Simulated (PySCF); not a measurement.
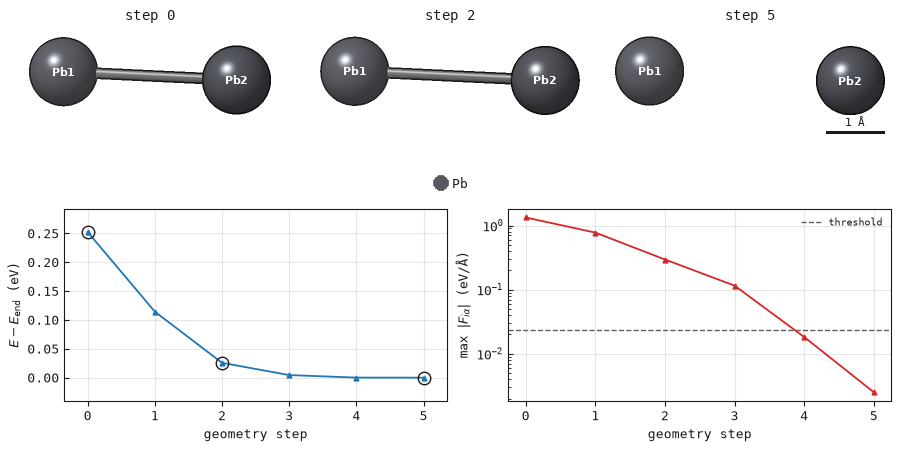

Frames of a relaxation of Pb2 (charge +2, multiplicity 3), marked on the history of the run. Style: ball-and-stick. Shown at a tilt.

These are results of PySCF 2.14.0, UKS B3LYP, Pb def2-SVP with ECP60; non-relativistic Hamiltonian with scalar-relativistic core potentials; density fitting, not measurements.

The input:
```
mol = gto.M(atom='''
Pb     0.00000     0.00000     1.52500
Pb     0.00000     0.00000    -1.52500''',
    basis={'Pb': 'def2-SVP'},
    ecp={'Pb': 'def2-SVP'},
    charge=2, spin=2)
mf = dft.UKS(mol, xc='B3LYP')
mf.grids.atom_grid = (50, 194)  # f atoms: at least (60, 302), unpruned
mf = mf.density_fit()  # Pb def2-universal-JKFIT
mf.conv_tol = 1e-08; mf.max_cycle = 55
mf.kernel(dm0)
# quasi-Newton relaxation in Cartesian coordinates to a largest gradient under 0.00045 Eh/bohr, steps kept in the point group
```

Run as
```bash
OMP_NUM_THREADS=2 python run.py
```

Q: Describe the path.

A: The largest moves after the best rigid fit, 0.25 Å, are those of Pb1 and Pb2. Near-neighbour distances that change, for instance: Pb1–Pb2 3.050 → 3.541 Å. Over 5 geometry steps the energy falls by 0.252 eV. Largest force component: 1.3 eV/Å at the start, 0.0025 eV/Å at the end. The run took 6.8 s on 2 threads of Arm Neoverse V1, with other jobs on the host, peak memory 0.35 GiB. From step 0 to 2: Pb atoms move most (0.15 Å), energy −0.227 eV. From step 2 to 5: Pb atoms move most (0.09 Å), energy −0.026 eV.

```
step  E − E(0), eV  largest force component, eV/Å
   0        0.0000                         1.3359
   1       -0.1380                         0.7764
   2       -0.2267                         0.2954
   3       -0.2479                         0.1155
   4       -0.2523                         0.0182
   5       -0.2524                         0.0025
```
